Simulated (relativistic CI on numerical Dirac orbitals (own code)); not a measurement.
Relativistic CI calculation for Ir⁴⁺

- system: Ir⁴⁺.
- method: Dirac-Coulomb-Breit CI, KLI orbitals optimised for each configuration, model QED (radiative potential, 1s self-energy scaled to tabulated hydrogen-like ionisation energies), valence Slater integrals scaled by 0.8, multiplet model of core-to-valence dipole absorption in a parametric crystal field (relativistic CI on numerical Dirac orbitals, in-house)

**The input**
```
atom Ir  Z=77  charge=4  electrons=73
nucleus A=193  rms_radius_fm=5.4032
hamiltonian dirac-coulomb  breit=on  qed=on  c_scale=1
orbitals kli  potential=per-configuration
slater_scale 0.8
correlation none
mixing on
configurations
  [Xe] 4f14 5d5
  [He] 2s2 2p5 3s2 3p6 3d10 4s2 4p6 4d10 4f14 5s2 5p6 5d6
end
absorption L2,3 T=300 lorentz=3.0 gauss=1
crystal_field Oh 10Dq=61950
```

Hardware: 1 CPU thread, shared host.

The program writes its results to a structured record and prints no log; tables and figures of this report are taken from that record.

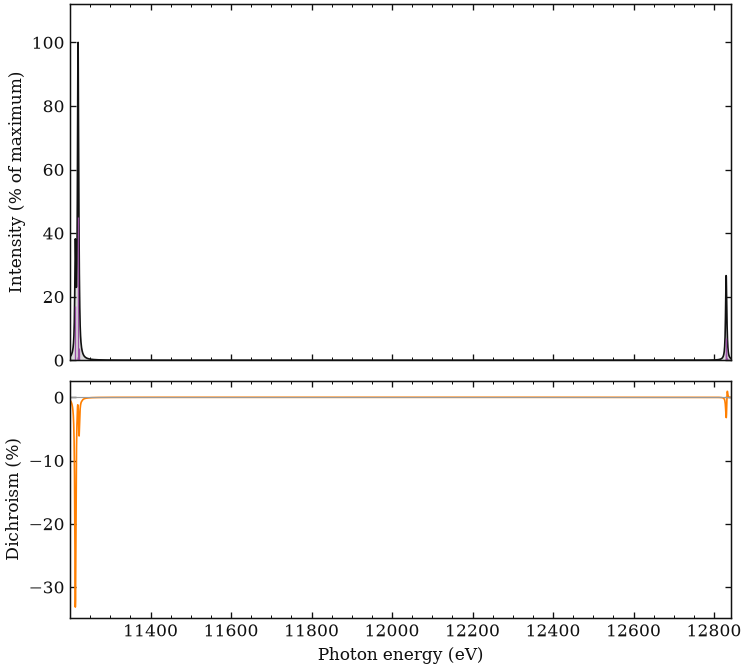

L₂,₃ X-ray absorption of Ir V (Ir⁴⁺), [Xe] 4f¹⁴ 5d⁵, in a field of Oh symmetry with 10Dq = 61,950 cm⁻¹. Sticks are the strongest transitions, on a scale of their own. Multiplet model: relativistic Dirac–Coulomb–Breit theory, one configuration a step, Slater integrals scaled by 0.8, 300 K, Voigt broadening (Lorentzian 3 eV, Gaussian 1 eV full widths), computed with a radial Dirac CI code. Dichroism is for the ground state at zero temperature, magnetised by an exchange field of 10 meV on Sz. The main maxima lie at 11213.2 eV (38), 11219.8 eV (100) and 12830.2 eV (27), heights in % of the largest; the centroid is at 11493.2 eV. The lower edge holds 0.83 of the intensity (branching ratio, edges parted at 12032 eV), and the core spin-orbit splitting of the orbitals is 1640 eV. The ground state has S = 0.54. The circular dichroism (Δm = −1 less Δm = +1) is largest at 11213.0 eV, −33 % of the isotropic maximum; its integrals over the lower and upper edge are −0.072 and −0.004 of the sum over the three polarisations. The magnetised ground state has ⟨Lz⟩ = −0.74 and ⟨Sz⟩ = −0.17.

**Key numbers**

| quantity | value |
| --- | --- |
| outcome | converged |
| CPU time | 1.3 s |

**Remarks**

Caveats: free-ion energies, so absolute edge positions are off by a few eV from solids.
